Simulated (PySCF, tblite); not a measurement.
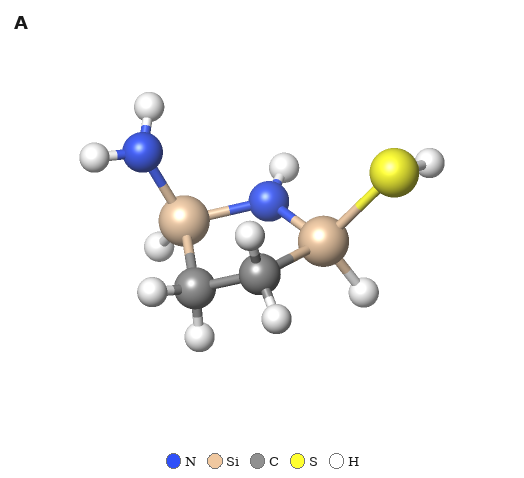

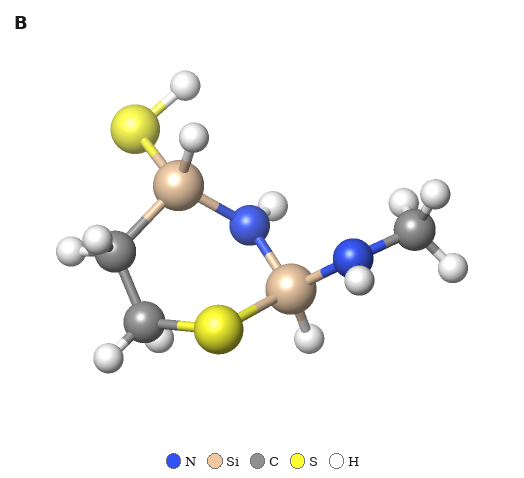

Two related species, optimised with GFN2-xTB; properties computed with PySCF 2.14.0. Both: charge 0, singlet.

### What are A and B?

A is C2H10N2SSi2 (N[Si@@H]1CC[Si@H](S)N1), B is C3H12N2S2Si2 (CN[Si@@H]1N[Si@@H](S)CCS1).

Compare them. With PBE0/pcSseg-1: dipole moment (D), HOMO–LUMO gap (eV), HOMO energy (Kohn–Sham orbital) (eV).

| quantity | A | B |
| --- | --- | --- |
| dipole moment (D) | 2.62 | 2.31 |
| HOMO–LUMO gap (eV) | 7.90 | 7.23 |
| HOMO energy (Kohn–Sham orbital) (eV) | −7.06 | −6.83 |

Each is one conformer, and GFN2-xTB frequency runs at these geometries show minima.

The geometry is semi-empirical. Around Si such bond lengths and angles can be off by a tenth of an ångström or more and by several degrees, and values that hang on the shape move with them.

Hardware: 4 runs behind this (inputs of 17 to 21 atoms), each on one thread of Arm Neoverse N1.
